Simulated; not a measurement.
Ligand exchange: AlH(CH3)I + InH2(SH) → AlH(CH3)(SH) + InH2I

Species: AlH(CH3)I, singlet; InH2(SH), singlet; AlH(CH3)(SH), singlet; InH2I `[InH2][I]`, singlet. The partners trade I for SH: Al–I and In–SH bonds give way to Al–SH and In–I.

Shapes, held fixed at every level: PBE0-D4/def2-TZVP. Flexible molecules stand in one conformer, not always the lowest. Programs: an electronic-structure code. Electronic energies: no zero-point or thermal term.

```
              level                    kind  ΔE (kJ/mol)  less CCSD(T)/def2-TZVPP core time (sum over the molecules)
        HF/def2-SVP            Hartree–Fock        -24.2                    -10.3                                  –
      HF/def2-TZVPP            Hartree–Fock        -21.8                     -7.9                                  –
   SPW92/def2-TZVPP                     LDA        -14.2                     -0.3                                9 s
BHLYP-D4/def2-TZVPP           global hybrid        -19.4                     -5.5                               20 s
 wB97M-V/def2-TZVPP  range-separated hybrid        -16.2                     -2.3                               66 s
  B2PLYP/def2-TZVPP           double hybrid        -16.8                     -2.9                               34 s
 CCSD(T)/def2-TZVPP   coupled cluster or CI        -13.9                      0.0                            3.3 min
```

The highest level, CCSD(T)/def2-TZVPP, gives ΔE = -13.9 kJ/mol; the levels span -24.2 to -13.9. The column of differences is taken from that level and isn't an error. No measured value is set beside it here. For atoms past krypton def2 sets carry core potentials with scalar relativity. Correlated rows may include outer-core shells of I, In, which these sets cover unevenly. Core time is wall time times threads, on shared x86 and Arm servers, and rough.

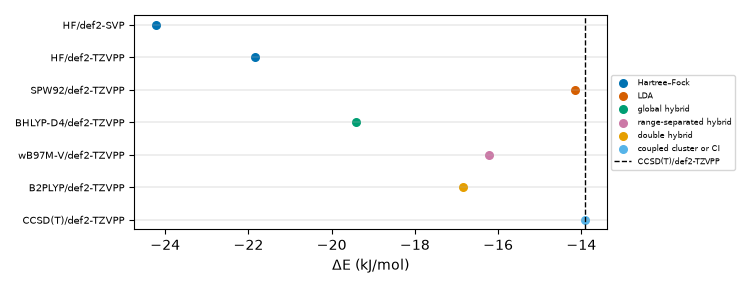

The values of the table, level by level.

Run times: 27 timed runs behind this (inputs of 4 to 8 atoms) needed 0.7 s to 2.4 min of wall time each (median 3.9 s), on 2 threads (processor not recorded). Among them: CCSD(T)/def2-SVP single point (4 runs), 0.95 to 3.9 s each; BHLYP-D4/def2-TZVPP single point (4 runs), 1.9 to 3.7 s each; wB97M-V/def2-TZVPP single point (4 runs), 4.3 to 15 s each; CCSD(T)/def2-TZVPP single point (4 runs), 9 to 41 s each; PBE0-D4/def2-TZVP vibrational analysis (3 runs), 18 s to 2.4 min each. This isn't a like-for-like benchmark. The program was a development build.
